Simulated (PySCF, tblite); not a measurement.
**CH₉BrNSi₃ radical: geometry, infrared bands and EPR parameters**

Wanted: the infrared bands and EPR parameters of CH₉BrNSi₃ radical (`[SiH3][CH]N([SiH3])[SiH2]Br`), by calculation.

Programs: tblite 0.8.0 and PySCF 2.14.0, with density-fitted response routines of our own. Each step states its level of theory. These are calculated values for one molecule in the gas phase, unless marked as measured. Atoms count from 0, in the outputs and in this text.

### Step 1. The molecule as given

15 atoms, charge 0, multiplicity 2; geometry from: force field or distance geometry start.

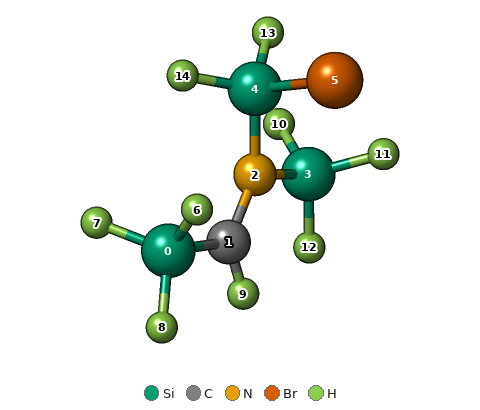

The starting geometry (silicon teal, carbon grey, nitrogen amber, bromine orange, hydrogen green), atoms numbered.

### Step 2. Relaxing the molecule with GFN2-xTB

The job: settings as JSON, then the geometry in Å.

```
{"job": {"kind": "relax", "xc": "GFN2-xTB", "basis": "xTB"}, "charge": 0, "multiplicity": 2}
Si     2.489000    -0.067600    -0.434500
C      0.902500     0.800300    -0.041800
N     -0.473600     0.225100    -0.038000
Si    -1.879200     1.168100     0.284700
Si    -0.965400    -1.413800    -0.022600
Br    -0.523800    -2.281600     1.953800
H      2.632500    -1.276800     0.399900
H      2.487700    -0.460600    -1.858400
H      3.628100     0.845200    -0.184300
H      1.046700     1.854100     0.171600
H     -2.907000     0.932600    -0.755800
H     -2.403400     0.835300     1.644600
H     -1.494600     2.592600     0.270600
H     -2.390000    -1.626900    -0.371900
H     -0.153800    -2.118000    -1.039800
```

The run is started by

```bash
$ OMP_NUM_THREADS=1 python probes_run.py task.json out
```

This one command runs all jobs of the session in turn.

Output:

```text
step      E/eV     max force
  0    -515.59768    3.420
  1    -515.82317    1.090
  2    -515.88193    0.904
  3    -515.96557    1.142
  4    -516.02871    0.946
  5    -516.07324    0.483
  6    -516.09476    0.563
  7    -516.11383    0.423
  8    -516.12629    0.293
  9    -516.13588    0.238
 10    -516.14337    0.240
 11    -516.15111    0.272
 12    -516.15958    0.253
 13    -516.16800    0.313
 14    -516.17542    0.270
 15    -516.18172    0.180
 16    -516.18589    0.159
 17    -516.18824    0.123
 18    -516.19022    0.124
 19    -516.19219    0.124
 20    -516.19414    0.112
 21    -516.19579    0.117
 22    -516.19723    0.098
 23    -516.19867    0.116
 24    -516.20006    0.126
 25    -516.20105    0.076
 26    -516.20149    0.042
 27    -516.20171    0.042
 28    -516.20198    0.062
 29    -516.20238    0.078
 30    -516.20280    0.061
 31    -516.20306    0.038
 32    -516.20318    0.027
 33    -516.20324    0.026
 34    -516.20333    0.030
 35    -516.20345    0.033
 36    -516.20359    0.030
 37    -516.20372    0.038
 38    -516.20385    0.036
 39    -516.20398    0.034
 40    -516.20416    0.048
 41    -516.20438    0.058
 42    -516.20467    0.053
 43    -516.20498    0.048
 44    -516.20520    0.032
 45    -516.20531    0.020
 46    -516.20537    0.020
 47    -516.20545    0.023
 48    -516.20557    0.037
 49    -516.20574    0.044
 50    -516.20592    0.032
 51    -516.20605    0.028
 52    -516.20617    0.036
 53    -516.20636    0.063
 54    -516.20671    0.084
 55    -516.20715    0.074
 56    -516.20748    0.048
 57    -516.20768    0.042
 58    -516.20786    0.050
 59    -516.20819    0.087
 60    -516.20875    0.113
 61    -516.20945    0.100
 62    -516.20999    0.047
 63    -516.21030    0.033
 64    -516.21049    0.040
 65    -516.21073    0.051
 66    -516.21107    0.058
 67    -516.21122    0.042
 68    -516.21165    0.033
 69    -516.21187    0.034
 70    -516.21219    0.031
 71    -516.21237    0.025
 72    -516.21249    0.018
 73    -516.21255    0.018
 74    -516.21268    0.022
 75    -516.21286    0.035
 76    -516.21311    0.044
 77    -516.21333    0.036
 78    -516.21345    0.025
 79    -516.21353    0.022
 80    -516.21363    0.025
 81    -516.21384    0.036
 82    -516.21423    0.056
 83    -516.21474    0.061
 84    -516.21513    0.050
 85    -516.21493    0.084
 86    -516.21554    0.041
 87    -516.21568    0.039
 88    -516.21634    0.050
 89    -516.21707    0.082
 90    -516.21829    0.102
 91    -516.21933    0.080
 92    -516.21824    0.162
 93    -516.22021    0.050
 94    -516.22042    0.048
 95    -516.22095    0.074
 96    -516.22160    0.100
 97    -516.22324    0.139
 98    -516.22562    0.094
 99    -516.22800    0.119
100    -516.22877    0.090
101    -516.22941    0.102
102    -516.23010    0.073
103    -516.23058    0.049
104    -516.23128    0.042
105    -516.23182    0.071
106    -516.23232    0.068
107    -516.23280    0.048
108    -516.23330    0.057
109    -516.23374    0.049
110    -516.23394    0.040
111    -516.23416    0.033
112    -516.23440    0.030
113    -516.23457    0.025
114    -516.23475    0.030
115    -516.23490    0.028
116    -516.23498    0.016
117    -516.23502    0.010
118    -516.23504    0.009
```

The steps of the relaxation: (not every step is listed)

```
step  energy from step 0 (eV)  largest force (eV/Å)
   0                   0.0000                3.4200
   1                  -0.2255                1.0900
   2                  -0.2843                0.9038
   3                  -0.3679                1.1419
   4                  -0.4310                0.9463
   5                  -0.4756                0.4828
   6                  -0.4971                0.5631
   7                  -0.5162                0.4234
   8                  -0.5286                0.2931
  18                  -0.5925                0.1238
  28                  -0.6043                0.0623
  38                  -0.6062                0.0364
  48                  -0.6079                0.0372
  58                  -0.6102                0.0500
  68                  -0.6140                0.0333
  78                  -0.6158                0.0245
  88                  -0.6187                0.0504
  98                  -0.6279                0.0941
 108                  -0.6356                0.0568
 113                  -0.6369                0.0248
 114                  -0.6371                0.0301
 115                  -0.6372                0.0282
 116                  -0.6373                0.0158
 117                  -0.6373                0.0105
 118                  -0.6374                0.0088
```

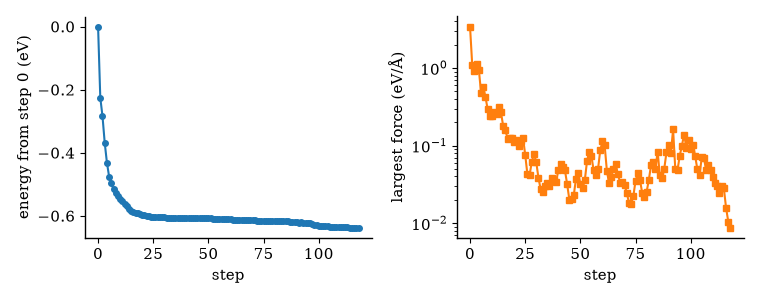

Energy and largest force along the relaxation.

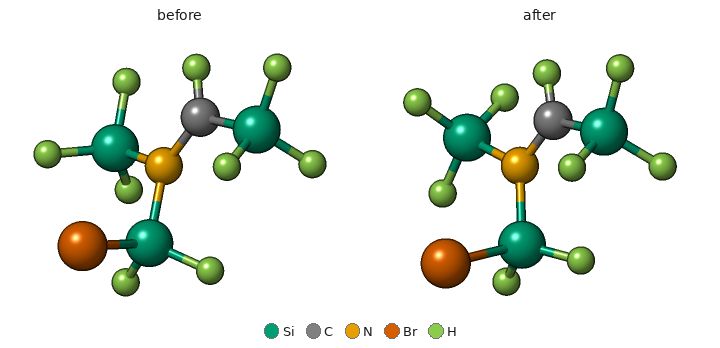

Before and after, at one scale.

Distances of close pairs at the start and the end, largest changes first:

```
   bond  before (Å)  after (Å)  change (Å)
  C1–N2       1.491      1.373      -0.118
 N2–Si3       1.723      1.763      +0.039
Si4–H14       1.480      1.446      -0.033
Si3–H11       1.495      1.462      -0.033
Si4–H13       1.482      1.451      -0.031
 N2–Si4       1.711      1.735      +0.024
Si3–H10       1.481      1.458      -0.023
 Si0–H8       1.481      1.460      -0.021
```

The next job starts from the end point, and lists it.

### Step 3. Harmonic vibrations with GFN2-xTB

The job: settings as JSON, then the geometry in Å.

```
{"job": {"kind": "ir", "xc": "GFN2-xTB", "basis": "xTB"}, "charge": 0, "multiplicity": 2}
Si     2.335015    -0.123755    -0.305988
C      0.741174     0.764737    -0.056119
N     -0.522017     0.226349    -0.061604
Si    -1.817541     1.312213     0.437380
Si    -0.796998    -1.466272    -0.324168
Br    -0.767976    -2.518753     1.616053
H      2.452177    -1.302195     0.567757
H      2.507450    -0.609060    -1.690359
H      3.382121     0.848045    -0.002401
H      0.753079     1.830867     0.124888
H     -3.059868     0.580579     0.220044
H     -1.606358     1.637007     1.846988
H     -1.702372     2.486692    -0.424132
H     -2.148991    -1.608275    -0.832541
H      0.246691    -2.050191    -1.137711
```

Output:

```text
mode    cm-1     km/mol
  1      23.7      3.04
  2      65.2      2.92
  3      79.7      0.23
  4     112.1      4.30
  5     145.3      0.49
  6     177.6      5.92
  7     230.2      3.22
  8     278.6      7.03
  9     319.4      1.79
 10     421.3     10.44
 11     479.1     33.10
 12     499.4     60.43
 13     523.0     26.37
 14     530.1     23.95
 15     576.4     88.79
 16     580.0     31.25
 17     594.3      5.42
 18     662.1    161.63
 19     729.0    360.34
 20     750.9    265.95
 21     759.6     92.34
 22     771.4    227.67
 23     776.3    340.16
 24     798.6    654.54
 25     818.9    154.90
 26     828.8    139.01
 27     847.5    224.29
 28     958.5    217.81
 29    1285.6     79.06
 30    1376.7     14.92
 31    2125.3    337.83
 32    2182.5    212.34
 33    2278.2    308.44
 34    2282.9    237.29
 35    2287.1    395.16
 36    2310.7    181.09
 37    2362.8    327.58
 38    2410.0    195.89
 39    3033.4     50.94
```

Which atoms move in the most intense modes:

```
cm⁻¹  km/mol                                   atoms
 729   360.3                      H13 40 %, H14 33 %
 751   265.9                      H10 48 %, H12 26 %
 776   340.2  H11 33 %, H12 30 %, H13 16 %, H14 13 %
 799   654.5    H7 23 %, H8 22 %, H10 16 %, H12 11 %
2125   337.8                                 H7 91 %
2278   308.4                      H11 78 %, H12 17 %
2287   395.2             H12 67 %, H11 18 %, H8 13 %
2363   327.6                                H13 91 %
```

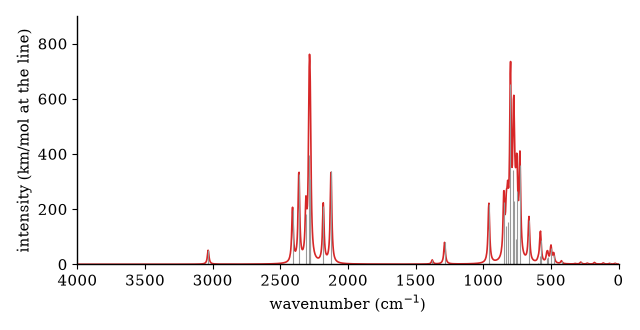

The infrared spectrum from these modes, unscaled. Lines are broadened to a width of 14 cm⁻¹ (Lorentzian).

### Step 4. g tensor and hyperfine couplings: B3LYP/def2-TZVP-core+pcH-1

The job, as its differences from that of step 3:

```diff
@@ -1,2 +1,2 @@
-{"job": {"kind": "ir", "xc": "GFN2-xTB", "basis": "xTB"}, "charge": 0, "multiplicity": 2}
+{"job": {"kind": "epr", "basis": "pcH-1"}, "charge": 0, "multiplicity": 2}
 Si     2.335015    -0.123755    -0.305988
```

Method: UKS B3LYP, def2-TZVP-core on Br, pcH-1 on C H N Si, non-relativistic, mean-field spin-orbit, GIAO.

Output:

```text
UKS, coarse grid
  cycle   1  E = -3540.95692643  |g| = 1.58e+00
  cycle   2  E = -3540.94396565  |g| = 6.02e-01
  cycle   3  E = -3540.95107171  |g| = 4.29e-01
  cycle   4  E = -3541.01490183  |g| = 1.12e-01
  cycle   5  E = -3541.01967277  |g| = 2.28e-02
  cycle   6  E = -3541.01988166  |g| = 7.66e-03
  cycle   7  E = -3541.01991125  |g| = 1.78e-03
  cycle   8  E = -3541.01991169  |g| = 6.02e-04
UKS, final grid
  cycle   1  E = -3541.01990275  |g| = 4.77e-04
  cycle   2  E = -3541.01990271  |g| = 5.75e-04
  cycle   3  E = -3541.01990289  |g| = 1.00e-04
  cycle   4  E = -3541.01990290  |g| = 6.44e-05
  cycle   5  E = -3541.01990290  |g| = 1.77e-05
E = -3541.01990290 Eh   <S^2> = 0.7531 (exact 0.7500)
g shifts (ppm)      1          2          3
  rmc          -149       -149       -149
  gc             24         13         33
  oz_so       -3968        -48       1626
  total       -4093       -183       1510
hyperfine (MHz)  atom isotope    a_iso     a_fc   dipolar eigenvalues
    0  29Si      41.00      41.05     -1.90     -1.17      3.07
    1   13C      62.42      62.51    -63.31    -62.30    125.61
    2   14N       2.60       2.60     -8.67     -7.99     16.66
    3  29Si       3.91       3.89     -2.14      0.73      1.41
    4  29Si       0.26       0.27     -4.45      1.85      2.59
    5  79Br      55.06      54.86    -14.53    -13.90     28.42
    6    1H      43.98      43.98     -2.84     -2.07      4.91
    7    1H      69.59      69.59     -3.02     -1.65      4.67
    8    1H       0.20       0.20     -3.57     -2.50      6.07
    9    1H     -48.31     -48.32    -30.33      0.33     30.00
   10    1H      -2.74      -2.73     -2.14     -1.45      3.59
   11    1H       7.29       7.28     -2.37     -1.83      4.19
   12    1H       7.77       7.77     -2.34     -1.94      4.28
   13    1H       0.43       0.44     -2.28     -1.41      3.69
   14    1H      -0.53      -0.52     -2.22     -1.80      4.02
```

Run time: 4.4 min. Hardware: 1 thread of Arm Neoverse V1, shared host; peak memory 1.5 GiB.

Principal g values 1.99823, 2.00214, 2.00383; g(iso) = 2.00140, against 2.00232 for a free electron.

Hyperfine couplings; where a row names several nuclei, a(iso) is their mean (it holds for fast rotation or exchange) and the dipolar term the largest among them:

```
       nuclei  isotope  a(iso) (MHz)  a(iso) (G, at g = 2.0023)  largest dipolar term (MHz)
           C1      13C          62.4                       22.3                       125.6
          Br5     79Br          55.1                       19.6                        28.4
           H9       1H         -48.3                      -17.2                       -30.3
          Si0     29Si          41.0                       14.6                         3.1
   H6, H7, H8       1H          37.9                       13.5                         6.1
H10, H11, H12       1H           4.1                        1.5                         4.3
          Si3     29Si           3.9                        1.4                        -2.1
           N2      14N           2.6                        0.9                        16.7
          Si4     29Si           0.3                        0.1                        -4.4
     H13, H14       1H          -0.1                        0.0                         4.0
```

Mulliken spin populations:

Si0 -0.01; C1 0.81; N2 0.11; Si3 0.01; Si4 0.03; Br5 0.01; H6 0.02; H7 0.04; H8 0.00; H9 -0.04; H10 0.00; H11 0.01; H12 0.01; H13 0.00; H14 0.00

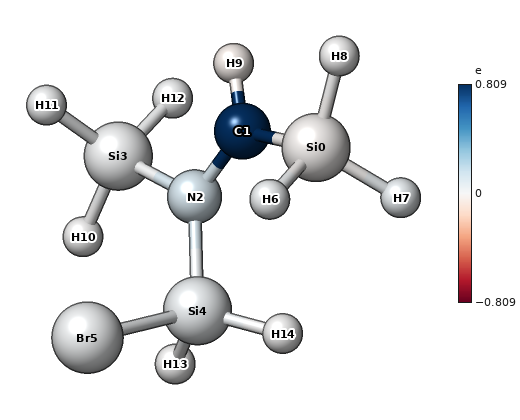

Mulliken spin populations, as colours on the atoms.

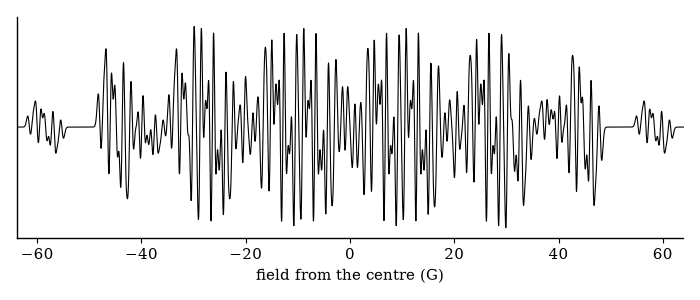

First-order isotropic spectrum (first derivative, main isotopes with spin only, couplings over 0.8 MHz, Gaussian width 0.3 G; couplings of the frozen geometry, rotation of groups not averaged beyond the rows shown).

Orbitals, density, ELF and potential are computed afterwards from the orbital file.

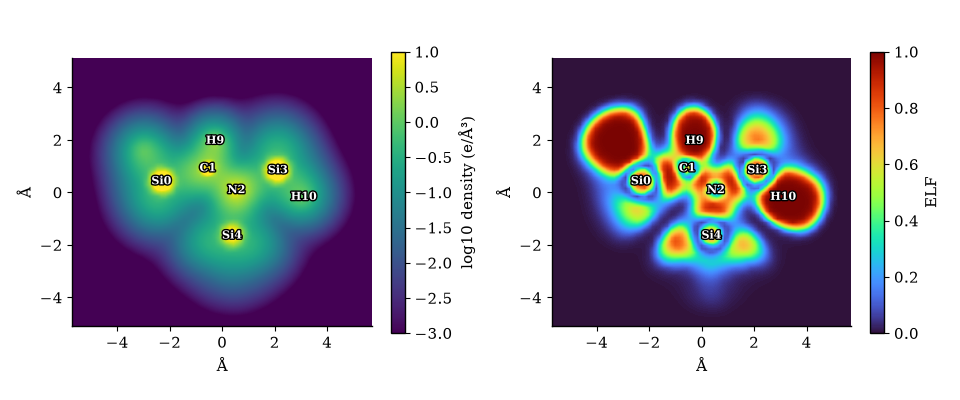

Density (left) and ELF (right) in a plane through or near 7 of the atoms.

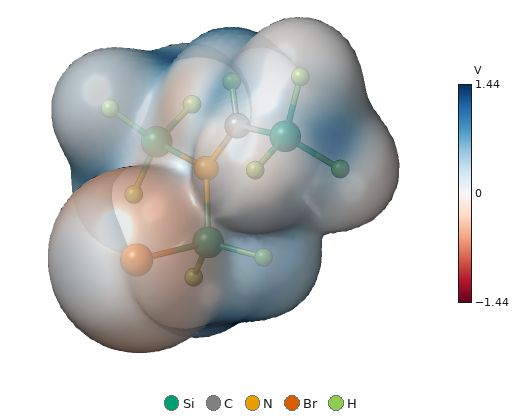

Electrostatic potential on the surface of density 0.002 e/bohr³; red is low, blue high. It runs from -0.49 V near Br5 to 1.44 V near H11.

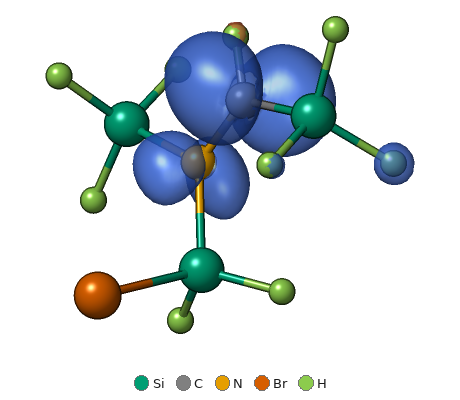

Spin density at ±0.03 e/Å³ (alpha excess blue, beta excess red).

### Step 5. Outcome

```
                                                                  quantity                 value
                                 strongest single infrared mode (GFN2-xTB)  799 cm⁻¹, 655 km/mol
                                              zero-point energy (GFN2-xTB)         54.7 kcal/mol
                                                            g(iso) (B3LYP)               2.00140
                                                                      ⟨S²⟩    0.753 (exact 0.75)
                                        largest a(iso) (averaged by class)   13C on C1, 62.4 MHz
potential on the surface of density 0.002 e/bohr³, 1st and 99th percentile    -0.49 V and 1.44 V
```

**Reading.** Relaxing lowered the energy by 0.637 eV in 118 steps; the close pair that moved most is C1–N2, from 1.491 to 1.373 Å. No mode is imaginary among the 39: a minimum at this level. The strongest single mode, at 799 cm⁻¹, is spread over several atoms, H7, H8, H10, H12 among them. Unscaled tight-binding wavenumbers are off by several per cent, some by more. Its intensities can rank the bands wrongly. Most of the unpaired spin sits on C1 (0.81 e). The isotropic g lies 0.9 ppt below the free-electron value. The hyperfine terms hold no scalar relativity, which the heavier nuclei need. These values are for one conformer; the search (at its own cheap level) found 2 more, at 0.07, 1.10 kcal/mol, and measured spectra average over such forms.
